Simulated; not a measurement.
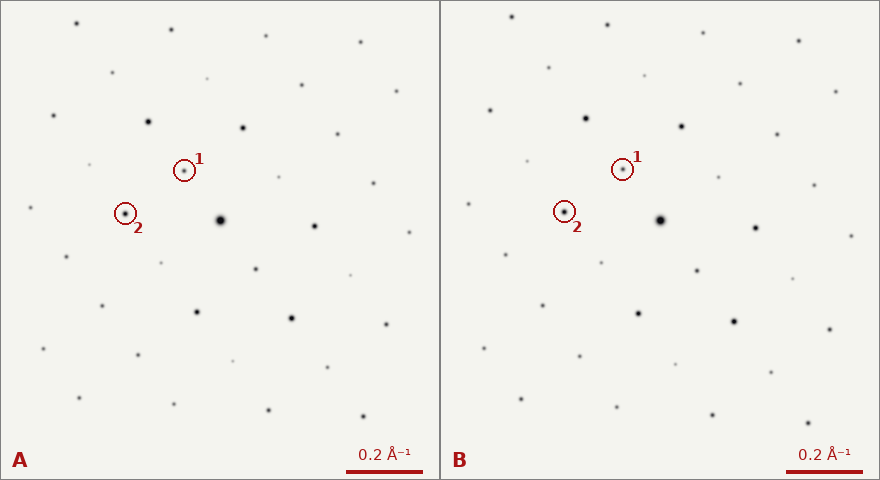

Kinematic electron diffraction patterns (200 kV, B = 0.5 Å², same scale) along [011] of the run's own cell, for the start and the end of one relaxation of Cs3KSb with the program, DFT PBE, scalar-relativistic, plane waves, PAW. k mesh 6×6×4. The start is a generated model structure, and the relaxation ends in the nearest stationary point of its symmetry, not necessarily the ground state. Spot 1 is -1 0 0 and spot 2 is -1 -1 1 in both.

Start structure:

```
K Cs Sb
1.0
     6.21051    0.00000    0.00000
     0.00000    6.21051    0.00000
     0.00000    0.00000    9.41212
K Cs Sb
1 3 1
Direct
  0.00000 0.00000 0.80568
  0.50000 0.50000 0.05352
  0.00000 0.50000 0.46136
  0.50000 0.00000 0.46136
  0.50000 0.50000 0.67808
```

Which pattern belongs to the start structure, and which to the relaxed one?

A is the start: its cell gives d(1) = 6.211 Å, d(2) = 3.980 Å and an angle of 50.1°. B is the relaxed structure, with d(1) = 6.008 Å (-3.3 %), d(2) = 3.933 Å (-1.2 %) and 49.1°.

Summarise the relaxation behind the change.

The volume changed by +3.5 % to 75.14 Å³ an atom; with the mean shift removed, the atoms moved by up to 0.19 Å relative to the cell; the space group stayed P4mm (No. 99); the free energy fell by 8 meV an atom. Relaxed cell: a = 6.008 Å, b = 6.008 Å, c = 10.410 Å, α = 90.00°, β = 90.00°, γ = 90.00°.

Time and hardware: the PBE cell relaxation behind this (5 atoms in its input) took 5.5 min (wall time) on one thread of Arm Neoverse V1, with a peak memory of 0.68 GiB. Command: `dft run input.yaml --threads 1 --pin off --max-ram 2560MiB --backend cpu --events-out ev --progress --plain --runs-dir out`. The host was shared, and the program was a development build.
